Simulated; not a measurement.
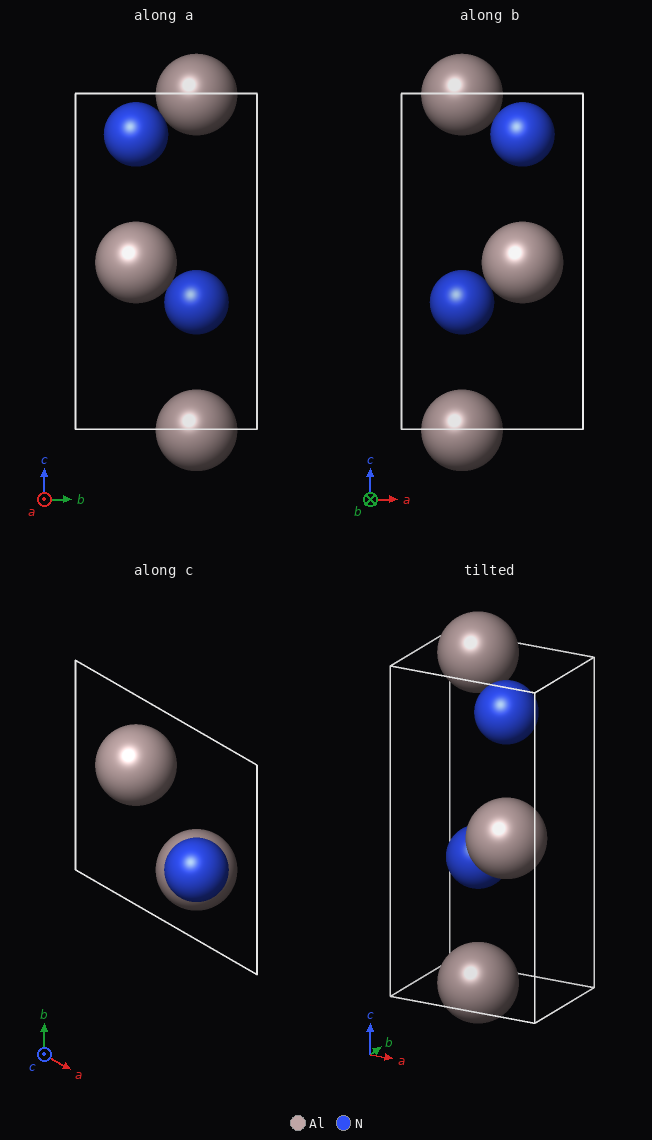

Figure: spheres-only view along the a axis, along the b axis, along the c axis and slightly off an axis. Lines trace the edges of the conventional unit cell.

Lattice parameters: a = 3.107 Å, b = 3.107 Å, c = 4.979 Å, α = 90.00°, β = 90.00°, γ = 120.00°.

> Express the structure as a table of Wyckoff sites, with free fractional coordinates to two decimals.

Space group P6_3mc (No. 186).
| atom | site | x | y | z |
| --- | --- | --- | --- | --- |
| Al | 2b | 0.3333 | 0.6667 | 0.00 |
| N | 2b | 0.3333 | 0.6667 | 0.38 |

Source of the structure: a structure type filled with these elements by a generator (whether the compound takes this form wasn't checked). Earlier steps of the study may have refined or changed the cell and positions. A calculation with the program used it as input.
